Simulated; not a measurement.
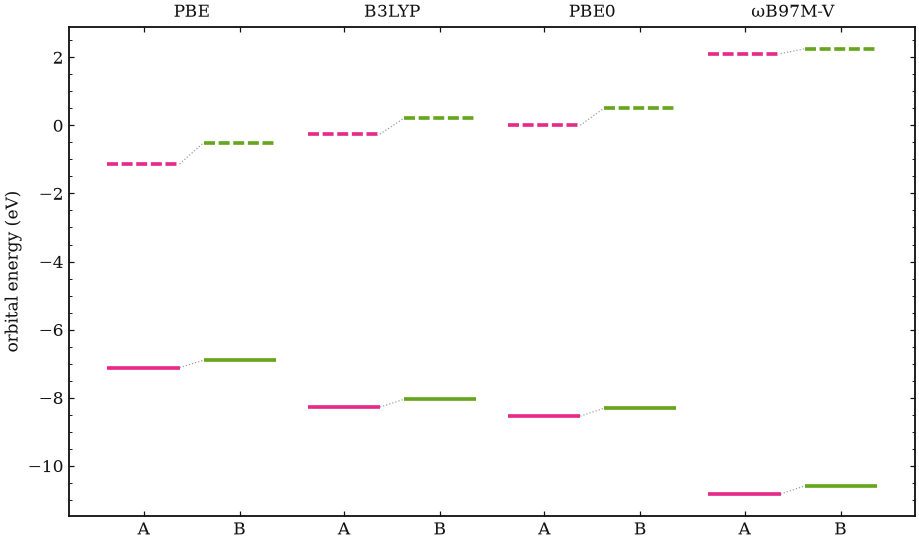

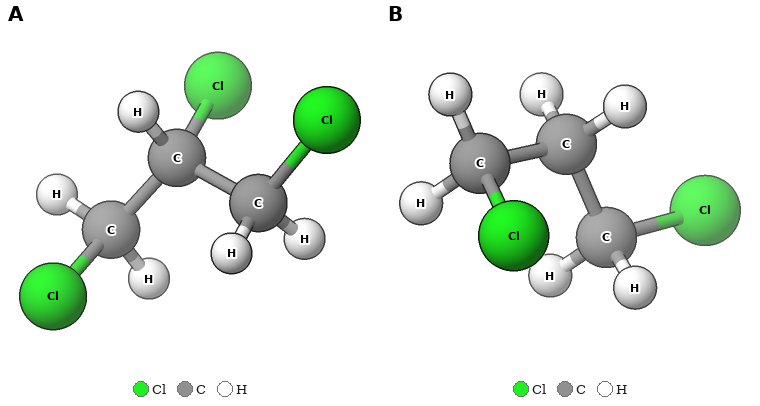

One change: A, C₃H₅Cl₃ (SMILES ClCC(Cl)CCl), becomes B, C₃H₆Cl₂ (SMILES ClCCCCl). Cl on C is replaced by H. HOMO (solid) and LUMO (dashed) computed in def2-TZVPP at PBE0-D4/def2-TZVP geometries, both minima by their frequencies, gas phase. Empty levels above zero depend strongly on the basis.

What does the change do to HOMO and LUMO?

PBE: the HOMO rises by 0.22 eV, the LUMO rises by 0.63 eV, and the separation goes from 5.98 to 6.39 eV. B3LYP: the HOMO rises by 0.23 eV, the LUMO rises by 0.46 eV, and the separation goes from 8.02 to 8.26 eV. PBE0: the HOMO rises by 0.24 eV, the LUMO rises by 0.51 eV, and the separation goes from 8.55 to 8.82 eV. ωB97M-V: the HOMO rises by 0.24 eV, the LUMO rises by 0.14 eV, and the separation goes from 12.94 to 12.85 eV.

Do the functionals agree on the effect?

They agree on the direction for both levels; the HOMO shift lies between 0.22 and 0.24 eV and the LUMO shift between 0.14 and 0.63 eV, while the separations themselves differ by up to 7.0 eV between functionals.

Note: one conformer of each flexible molecule.
